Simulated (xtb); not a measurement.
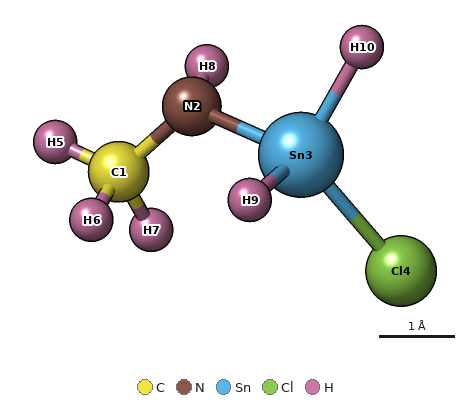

*The structure as given in the input (ball-and-stick view, seen at a tilt; atoms are numbered from 1 in the order of the input). Sticks mark near contacts.*

**Run report: CH6ClNSn, geometry relaxation (part 1 of 3)**

The run: geometry relaxation of CH6ClNSn, SMILES C[NH][SnH2][Cl]. Method and program: GFN2-xTB (xtb 6.7.1 later snapshot).

The atoms were displaced at random from an optimised geometry.

The input (coord):
```
$coord
     -1.688791545794      2.260849438241     -0.095676833690  c
      0.703960775946      1.160839861096     -0.761597422747  n
      1.788550187913     -2.204119859980      0.502062436791  sn
     -0.746101668525     -5.482492330026     -0.336824784453  cl
     -2.047291488897      4.167753173340     -0.526043061312  h
     -1.939425921703      2.100865224530      1.925479742904  h
     -3.384915228952      1.104223666403     -0.761049402171  h
      0.717226653340      1.508436084460     -2.564755193603  h
      2.080682949519     -1.975784252341      3.593295328715  h
      4.726129448644     -2.505398896029     -0.824770967093  h
$end
```

Launched with:
```bash
xtb coord -o normal --gfn 2 -P 1 > coord.out 2> xtb.err
```

The program's output:
```
* xtb version 6.7.1
   ID    Z sym.   atoms
    1    6 c      1
    2    7 n      2
    3   50 sn     3
    4   17 cl     4
    5    1 h      5-10

           -------------------------------------------------
          |                Calculation Setup                |
           -------------------------------------------------

          program call               : xtb coord -o normal --gfn 2 -P 1
          coordinate file            : coord
          omp threads                :                     1

           -------------------------------------------------
          |                 G F N 2 - x T B                 |
           -------------------------------------------------

      * Hamiltonian:
        H0-scaling (s, p, d)           1.850000    2.230000    2.230000
        zeta-weighting                 0.500000
      * Dispersion:
        s8                             2.700000
        a1                             0.520000
        a2                             5.000000
        s9                             5.000000
      * Repulsion:
        kExp                           1.500000    1.000000
        rExp                           1.000000
      * Coulomb:
        alpha                          2.000000
        third order                    shell-resolved
        anisotropic                    true
        a3                             3.000000
        a5                             4.000000
        cn-shift                       1.200000
        cn-exp                         4.000000
        max-rad                        5.000000

          ...................................................
          :                      SETUP                      :
          :.................................................:
          :  # basis functions                  34          :
          :  # atomic orbitals                  32          :
          :  # shells                           16          :
          :  # electrons                        26          :
          :  max. iterations                   250          :
          :  Hamiltonian                  GFN2-xTB          :
          :  restarted?                      false          :
          :  GBSA solvation                  false          :
          :  PC potential                    false          :
          :  electronic temp.          300.0000000     K    :
          :  accuracy                    1.0000000          :
          :  -> integral cutoff          0.2500000E+02      :
          :  -> integral neglect         0.1000000E-07      :
          :  -> SCF convergence          0.1000000E-05 Eh   :
          :  -> wf. convergence          0.1000000E-03 e    :
          :  Broyden damping             0.4000000          :
          :  net charge                          0          :
          :  unpaired electrons                  0          :
          ...................................................

 iter      E             dE          RMSdq      gap      omega  full diag
   1    -14.2956886 -0.142957E+02  0.940E+00    2.73       0.0  T
   2    -14.2744984  0.211902E-01  0.159E+01    5.76       1.0  T
   3    -14.7709881 -0.496490E+00  0.879E+00    5.15       1.0  T
   4    -14.8489408 -0.779527E-01  0.335E+00    4.19       1.0  T
   5    -14.8554752 -0.653441E-02  0.254E+00    3.80       1.0  T
   6    -14.8566441 -0.116890E-02  0.240E+00    3.82       1.0  T
   7    -14.8660913 -0.944728E-02  0.214E-01    4.05       1.0  T
   8    -14.8661217 -0.303579E-04  0.103E-01    4.08       1.0  T
   9    -14.8661394 -0.177004E-04  0.616E-02    4.07       1.0  T
  10    -14.8661449 -0.546507E-05  0.202E-02    4.06       1.6  T
  11    -14.8661448  0.377138E-07  0.261E-02    4.05       1.2  T
  12    -14.8661458 -0.996559E-06  0.406E-03    4.06       7.8  T
  13    -14.8661458 -0.249104E-07  0.261E-03    4.06      12.1  T
  14    -14.8661459 -0.668285E-08  0.645E-04    4.06      49.1  T
  15    -14.8661459 -0.683238E-09  0.370E-04    4.06      85.5  T

   *** convergence criteria satisfied after 15 iterations ***

         #    Occupation            Energy/Eh            Energy/eV
      -------------------------------------------------------------
         1        2.0000           -1.0553496             -28.7175
       ...           ...                  ...                  ...
         7        2.0000           -0.4911390             -13.3646
         8        2.0000           -0.4638673             -12.6225
         9        2.0000           -0.4591175             -12.4932
        10        2.0000           -0.4518328             -12.2950
        11        2.0000           -0.4349019             -11.8343
        12        2.0000           -0.4332720             -11.7899
        13        2.0000           -0.3793647             -10.3230 (HOMO)
        14                         -0.2302915              -6.2666 (LUMO)
        15                         -0.1472868              -4.0079
        16                         -0.1205069              -3.2792
        17                         -0.1003347              -2.7302
        18                         -0.0529546              -1.4410
       ...                                ...                  ...
        32                          0.6945721              18.9003
      -------------------------------------------------------------
                  HL-Gap            0.1490732 Eh            4.0565 eV
             Fermi-level           -0.3048281 Eh           -8.2948 eV

 SCC (total)                   0 d,  0 h,  0 min,  0.005 sec
 SCC setup                      ...        0 min,  0.000 sec (  1.203%)
 Dispersion                     ...        0 min,  0.000 sec (  0.620%)
 classical contributions        ...        0 min,  0.000 sec (  0.140%)
 integral evaluation            ...        0 min,  0.001 sec ( 12.325%)
 iterations                     ...        0 min,  0.003 sec ( 63.231%)
 molecular gradient             ...        0 min,  0.001 sec ( 21.285%)
 printout                       ...        0 min,  0.000 sec (  0.985%)

         :::::::::::::::::::::::::::::::::::::::::::::::::::::
         ::                     SUMMARY                     ::
         :::::::::::::::::::::::::::::::::::::::::::::::::::::
         :: total energy             -14.760727354919 Eh    ::
         :: gradient norm              0.093583035126 Eh/a0 ::
         :: HOMO-LUMO gap              4.056488191060 eV    ::
         ::.................................................::
         :: SCC energy               -14.866137547930 Eh    ::
         :: -> isotropic ES            0.012090918181 Eh    ::
         :: -> anisotropic ES          0.002119361915 Eh    ::
         :: -> anisotropic XC          0.006390629141 Eh    ::
         :: -> dispersion             -0.006135233036 Eh    ::
         :: repulsion energy           0.105410193011 Eh    ::
         :: add. restraining           0.000000000000 Eh    ::
         :: total charge              -0.000000000000 e     ::
         :::::::::::::::::::::::::::::::::::::::::::::::::::::

      -----------------------------------------------------------
     |                   =====================                   |
     |                        A N C O P T                        |
     |                   =====================                   |
     |               Approximate Normal Coordinate               |
     |                Rational Function Optimizer                |
      -----------------------------------------------------------

          ...................................................
          :                      SETUP                      :
          :.................................................:
          :   optimization level            normal          :
          :   max. optcycles                   200          :
          :   ANC micro-cycles                  20          :
          :   degrees of freedom                24          :
          :.................................................:
          :   RF solver                   davidson          :
          :   write xtbopt.log                true          :
          :   linear?                        false          :
          :   energy convergence         0.5000000E-05 Eh   :
          :   grad. convergence          0.1000000E-02 Eh/α :
          :   maximum RF displ.          1.0000000          :
          :   Hlow (freq-cutoff)         0.1000000E-01      :
          :   Hmax (freq-cutoff)         5.0000000          :
          :   S6 in model hess.         20.0000000          :
          ...................................................

generating ANC from exact Hessian ...
Using Lindh-Hessian (1995)
 Shifting diagonal of input Hessian by    9.2542462258767451E-003
 Lowest  eigenvalues of input Hessian
    0.000000    0.000000    0.000000    0.000000    0.000000    0.000000
    0.010000    0.010713    0.011140    0.011588    0.011997    0.012998
    0.017949    0.023279    0.053199    0.080827    0.091814    0.106013
 Highest eigenvalues
    0.338463    0.587584    1.006193    1.154503    1.338045    1.468582

........................................................................
.............................. CYCLE    1 ..............................
........................................................................

 iter      E             dE          RMSdq      gap      omega  full diag
   1    -14.8661459 -0.148661E+02  0.184E-04    4.06       0.0  T
   2    -14.8661459 -0.239293E-10  0.114E-04    4.06     276.8  T
   3    -14.8661459 -0.103082E-10  0.870E-05    4.06     363.5  T
     SCC iter.                  ...        0 min,  0.001 sec
     gradient                   ...        0 min,  0.001 sec
 * total energy  :   -14.7607274 Eh     change       -0.2240412E-09 Eh
   gradient norm :     0.0935831 Eh/α   predicted     0.0000000E+00 (-100.00%)
   displ. norm   :     0.2990437 α      lambda       -0.1910122E-01
   maximum displ.:     0.1523576 α      in ANC's #17, #15, #7, ...

........................................................................
.............................. CYCLE    2 ..............................
........................................................................

 iter      E             dE          RMSdq      gap      omega  full diag
   1    -14.8634513 -0.148635E+02  0.135E+00    3.71       0.0  T
   2    -14.8641615 -0.710183E-03  0.701E-01    3.71       1.0  T
   3    -14.8641172  0.442981E-04  0.339E-01    3.73       1.0  T
   4    -14.8640697  0.475291E-04  0.356E-01    3.70       1.0  T
   5    -14.8642680 -0.198364E-03  0.128E-01    3.72       1.0  T
   6    -14.8642919 -0.239142E-04  0.677E-02    3.72       1.0  T
   7    -14.8642964 -0.447974E-05  0.369E-02    3.73       1.0  T
   8    -14.8642984 -0.193832E-05  0.274E-02    3.74       1.2  T
   9    -14.8642994 -0.101672E-05  0.531E-03    3.74       6.0  T
  10    -14.8642994 -0.618381E-07  0.176E-03    3.74      18.0  T
  11    -14.8642994 -0.307875E-08  0.846E-04    3.74      37.4  T
  12    -14.8642995 -0.103742E-08  0.442E-04    3.74      71.6  T
     SCC iter.                  ...        0 min,  0.002 sec
     gradient                   ...        0 min,  0.001 sec
 * total energy  :   -14.7714716 Eh     change       -0.1074429E-01 Eh
   gradient norm :     0.0344453 Eh/α   predicted    -0.1040470E-01 (  -3.16%)
   displ. norm   :     0.1779667 α      lambda       -0.3462272E-02
   maximum displ.:     0.0981391 α      in ANC's #3, #16, #10, ...

........................................................................
.............................. CYCLE    3 ..............................
........................................................................

 iter      E             dE          RMSdq      gap      omega  full diag
   1    -14.8626195 -0.148626E+02  0.701E-01    3.74       0.0  T
   2    -14.8626956 -0.761224E-04  0.444E-01    3.79       1.0  T
   3    -14.8626202  0.753930E-04  0.310E-01    3.76       1.0  T
   4    -14.8627784 -0.158189E-03  0.111E-01    3.78       1.0  T
   5    -14.8627948 -0.164013E-04  0.431E-02    3.78       1.0  T
   6    -14.8627964 -0.166105E-05  0.244E-02    3.77       1.3  T
   7    -14.8627972 -0.748764E-06  0.918E-03    3.77       3.4  T
   8    -14.8627974 -0.156666E-06  0.425E-03    3.77       7.4  T
   9    -14.8627974 -0.386665E-07  0.173E-03    3.77      18.3  T
  10    -14.8627974 -0.406115E-08  0.110E-03    3.77      28.7  T
  11    -14.8627974 -0.108515E-08  0.539E-04    3.77      58.7  T
  12    -14.8627974 -0.442451E-09  0.202E-04    3.77     156.9  T
     SCC iter.                  ...        0 min,  0.002 sec
     gradient                   ...        0 min,  0.001 sec
 * total energy  :   -14.7731877 Eh     change       -0.1716052E-02 Eh
   gradient norm :     0.0114666 Eh/α   predicted    -0.1785965E-02 (   4.07%)
   displ. norm   :     0.1145580 α      lambda       -0.4172328E-03
   maximum displ.:     0.0680410 α      in ANC's #7, #2, #6, ...

........................................................................
.............................. CYCLE    4 ..............................
........................................................................

 iter      E             dE          RMSdq      gap      omega  full diag
   1    -14.8640670 -0.148641E+02  0.305E-01    3.77       0.0  T
   2    -14.8640917 -0.247287E-04  0.191E-01    3.73       1.0  T
   3    -14.8640746  0.171289E-04  0.131E-01    3.75       1.0  T
   4    -14.8640871 -0.124870E-04  0.806E-02    3.73       1.0  T
   5    -14.8640987 -0.116036E-04  0.317E-02    3.73       1.0  T
   6    -14.8640999 -0.121719E-05  0.121E-02    3.73       2.6  T
   7    -14.8641001 -0.171633E-06  0.473E-03    3.73       6.7  T
   8    -14.8641001 -0.242898E-07  0.305E-03    3.73      10.4  T
   9    -14.8641001 -0.250958E-07  0.181E-03    3.73      17.5  T
  10    -14.8641001 -0.287246E-08  0.738E-04    3.73      42.8  T
  11    -14.8641001 -0.823530E-09  0.172E-04    3.73     184.3  T
     SCC iter.                  ...        0 min,  0.002 sec
     gradient                   ...        0 min,  0.001 sec
 * total energy  :   -14.7733797 Eh     change       -0.1919840E-03 Eh
   gradient norm :     0.0066276 Eh/α   predicted    -0.2113548E-03 (  10.09%)
   displ. norm   :     0.0631114 α      lambda       -0.1358130E-03
   maximum displ.:     0.0320746 α      in ANC's #8, #5, #2, ...

........................................................................
.............................. CYCLE    5 ..............................
........................................................................

 iter      E             dE          RMSdq      gap      omega  full diag
   1    -14.8651163 -0.148651E+02  0.200E-01    3.73       0.0  T
   2    -14.8651200 -0.377881E-05  0.124E-01    3.75       1.0  T
   3    -14.8651027  0.173665E-04  0.873E-02    3.74       1.0  T
   4    -14.8651227 -0.199794E-04  0.139E-02    3.75       2.3  T
   5    -14.8651230 -0.293542E-06  0.499E-03    3.75       6.3  T
   6    -14.8651230 -0.276686E-07  0.279E-03    3.75      11.3  T
   7    -14.8651230 -0.208154E-07  0.180E-03    3.75      17.6  T
   8    -14.8651230 -0.765677E-08  0.106E-03    3.75      29.8  T
   9    -14.8651230 -0.112447E-08  0.549E-04    3.75      57.6  T
  10    -14.8651230 -0.298401E-09  0.167E-04    3.75     188.9  T
     SCC iter.                  ...        0 min,  0.002 sec
     gradient                   ...        0 min,  0.001 sec
 * total energy  :   -14.7734618 Eh     change       -0.8211071E-04 Eh
   gradient norm :     0.0022196 Eh/α   predicted    -0.6817773E-04 ( -16.97%)
   displ. norm   :     0.0370108 α      lambda       -0.2834788E-04
   maximum displ.:     0.0226498 α      in ANC's #1, #9, #8, ...

........................................................................
.............................. CYCLE    6 ..............................
........................................................................

 iter      E             dE          RMSdq      gap      omega  full diag
   1    -14.8651194 -0.148651E+02  0.600E-02    3.74       0.0  T
   2    -14.8651197 -0.299026E-06  0.388E-02    3.74       1.0  T
   3    -14.8651186  0.106266E-05  0.183E-02    3.74       1.7  T
   4    -14.8651198 -0.117935E-05  0.898E-03    3.74       3.5  T
   5    -14.8651200 -0.145469E-06  0.107E-03    3.74      29.7  T
   6    -14.8651200  0.410054E-10  0.102E-03    3.74      31.1  T
   7    -14.8651200 -0.127878E-08  0.295E-04    3.74     107.3  T
   8    -14.8651200 -0.176101E-09  0.203E-04    3.74     155.6  T
     SCC iter.                  ...        0 min,  0.001 sec
     gradient                   ...        0 min,  0.001 sec
 * total energy  :   -14.7734786 Eh     change       -0.1678386E-04 Eh
   gradient norm :     0.0014306 Eh/α   predicted    -0.1419321E-04 ( -15.44%)
   displ. norm   :     0.0328043 α      lambda       -0.7152022E-05
   maximum displ.:     0.0224471 α      in ANC's #1, #9, #7, ...

........................................................................
.............................. CYCLE    7 ..............................
........................................................................
```

The xtb run behind this (10 atoms in its input) took 0.05 s of wall time on one thread of Arm Neoverse V2. The host was shared with other jobs, which can slow a run.
